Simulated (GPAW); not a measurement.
# Across a slab of NaCl

NaCl (space group Fm3̄m, No. 225), a = 5.682 Å. An unrelaxed 11.4 Å thick slab with its faces normal to [001] was run with PBE in GPAW. The curves are averages over planes parallel to the faces: above, the electron density less that of free spherical atoms; below, what this does to the electrostatic potential. Grey lines mark the atomic planes; the vacuum lies on both sides.

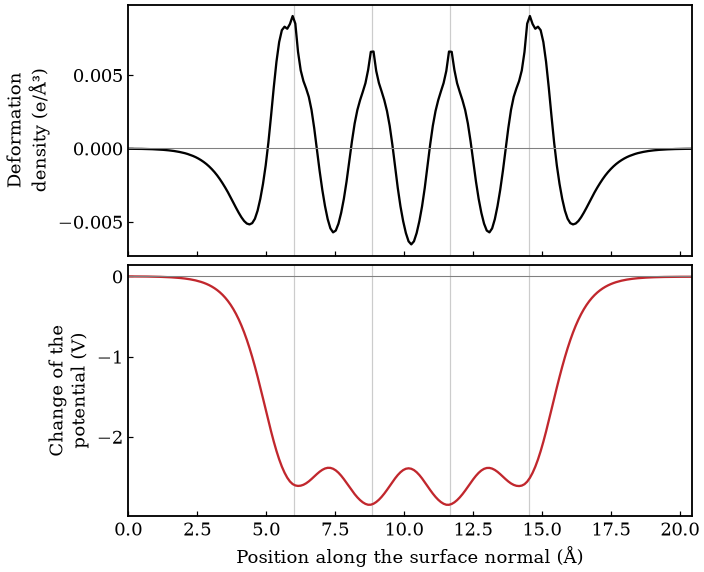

Averaged over the slab the potential changes by −2.54 V. Superposed free atoms alone have a mean inner potential of 10.04 V, so the slab comes to 7.50 V. The inner potential measures how far the electron clouds reach out, and bonding draws them in. An electron wave that passes through is shifted in phase by this potential, which is how electron holography measures it.

Values given without a source come from calculations.

Measured cost of the runs behind these results (GPAW, PBE, NaCl, cutoff 450 eV), on shared hosts:

| run | atoms | k-mesh | hardware | wall time |
| --- | --- | --- | --- | --- |
| SCF and density | 2 | 6×6×6 | 4 MPI ranks of Arm Neoverse N1 | 6.2 s |
| slab of the crystal | – | 3×3×1 | 4 MPI ranks of Arm Neoverse V2 | 23 s |
